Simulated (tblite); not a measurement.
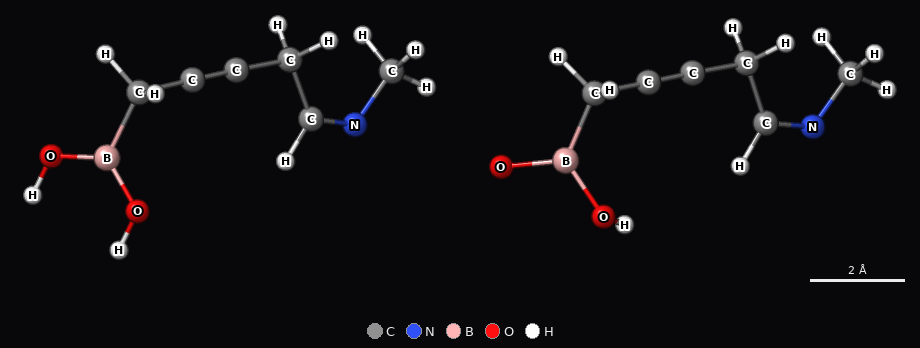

Two geometries of C6H10BNO2, drawn at one scale. One is the start of a relaxation, the other its converged end. The picture is a ball-and-stick view, seen at a tilt.

Level of theory: tblite 0.8.0, GFN2-xTB geometry optimisation, gas phase. 

Q: Which geometry has the lower energy?

A: The left one is the relaxed one. Over 100 geometry steps the energy falls by 143.5 kJ/mol. The largest move after the best rigid fit is that of an H atom, 1.23 Å. Largest moves by element: H 1.23 Å, O 0.47 Å, B 0.18 Å, C 0.15 Å, N 0.07 Å. Near-neighbour distances that change, for instance: B–O 1.457 → 1.353 Å, C–N 1.302 → 1.256 Å, H–O 0.991 → 0.958 Å, C–H 1.115 → 1.091 Å. Among the angles between lasting bonds that change: B–O–H 105.5° → 117.8°, O–B–O 119.5° → 123.9°, N–C–C 123.0° → 127.1°. Groups turn about B–O by about 90°, B–O by about 90°.

Cost: the GFN2-xTB geometry optimisation behind this (20 atoms in its input) took 1.3 s on one thread of Arm Neoverse N1, with a peak memory of 0.18 GiB. The host was shared with other jobs, which can slow a run.
